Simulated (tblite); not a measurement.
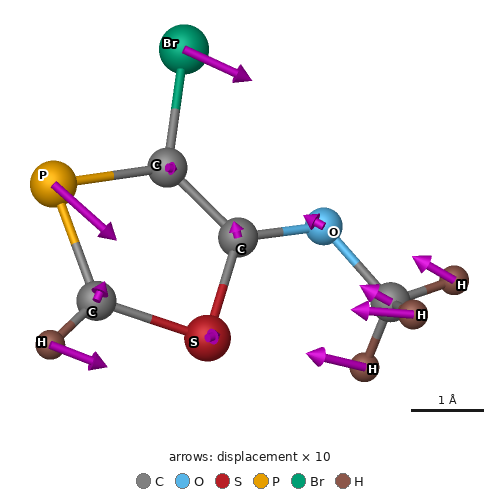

A relaxation of C4H4BrOPS. The starting structure is drawn; purple arrows show the displacements, 10 times their true length. The two geometries are superimposed by the best rigid fit.

Style: ball-and-stick. Shown at a tilt.

Computed with GFN2-xTB geometry optimisation, gas phase in tblite. 

### Describe the change and its energy.

After 31 geometry steps the energy has fallen by 0.368 eV. The P atom moves most after the best rigid fit: 0.12 Å. By element the largest moves are P 0.12 Å, Br 0.11 Å, H 0.10 Å, C 0.05 Å, O 0.03 Å, S 0.03 Å. Among the contacts that change: C–P 1.822 → 1.700 Å, C–P 1.827 → 1.774 Å, C–C 1.397 → 1.364 Å, Br–C 1.923 → 1.902 Å. Bond angles that change, for instance: P–C–H 118.4° → 124.9°, P–C–Br 116.3° → 122.0°, S–C–H 121.2° → 115.8°.

The GFN2-xTB geometry optimisation behind this (12 atoms in its input) took 0.31 s of wall time on one thread of Arm Neoverse V1, with a peak memory of 0.18 GiB. The host was shared with other jobs.
